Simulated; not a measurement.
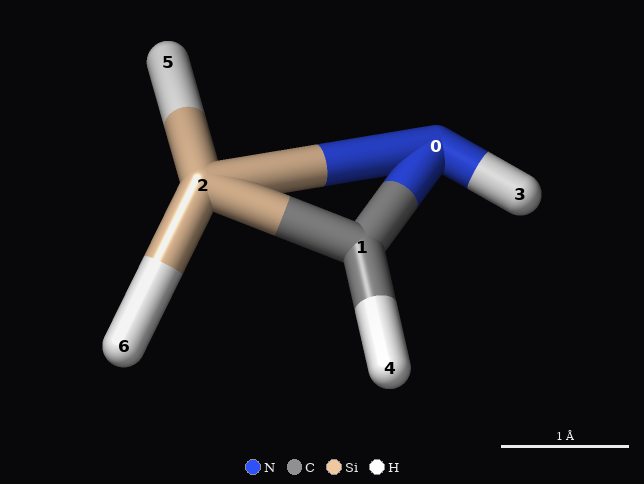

The structure as it stands in the input. Atoms are numbered from 0, in the order of the input.

The calculation was set up as follows.

```yaml
crystal:
  periodic: [false, false, false]
  atoms:
    - {symbol: N, position_ang: [-1.203792, -0.071208, 0.132160]}
    - {symbol: C, position_ang: [-0.166268, -0.015322, -0.457338]}
    - {symbol: Si, position_ang: [0.679961, 0.494564, 0.474464]}
    - {symbol: H, position_ang: [-1.567875, -0.335342, -0.500461]}
    - {symbol: H, position_ang: [0.253752, -0.208561, -1.522685]}
    - {symbol: H, position_ang: [0.156143, 0.273970, 1.937451]}
    - {symbol: H, position_ang: [1.848078, -0.138100, -0.063590]}
basis:
  gaussian: {orbitals: def2-SVP}
magnetization: {spin_polarized: true, initial_magnetization: 1}
hamiltonian: {xc: pbe, dispersion: d4}
relax: {f_tol: 0.03, max_steps: 250}
```

Command:

```sh
dft run in.yaml --threads 2 --pin off --events-out ev --progress --plain --max-ram 4352MiB
```

Result (its end):

```
mean field -10455.65122262 eV, -384.2380953362 hartree, gradient 1.7e-5 eV, S^2 0.755968; 1 other end points of the search recorded, 0 dependent functions left out
the calculation of the forces begins
reference -10455.65125351 eV, -384.2380964714 hartree; 16, 15 occupied and 50, 51 virtual orbitals, 758 factors
Total energy: -10455.76838022 eV, -384.2424007986 hartree
Atom 0 at    -1.553397    -0.119913    -0.119055 Å, force     0.003636     0.004544     0.006532 eV/Å
Atom 1 at    -0.326579    -0.043280    -0.516491 Å, force    -0.012460    -0.007690     0.000597 eV/Å
Atom 2 at     1.009866     0.516299     0.676482 Å, force    -0.000582    -0.004157    -0.010257 eV/Å
Atom 3 at    -2.167846    -0.425897    -0.897809 Å, force    -0.000418    -0.003712    -0.003911 eV/Å
Atom 4 at    -0.002489    -0.253680    -1.569218 Å, force     0.002737     0.008914    -0.000100 eV/Å
Atom 5 at     0.663343     0.316586     2.123613 Å, force     0.002699     0.002385    -0.002333 eV/Å
Atom 6 at     2.377101     0.009885     0.302478 Å, force     0.004388    -0.000285     0.009473 eV/Å
Dipole moment:     0.115467    -0.067063    -0.301318 e Å
```

Run time: the run behind this (7 atoms in its input) took 13 s on 2 threads of Arm Neoverse V2. The host was shared, so the time is rough. The program was a development build.
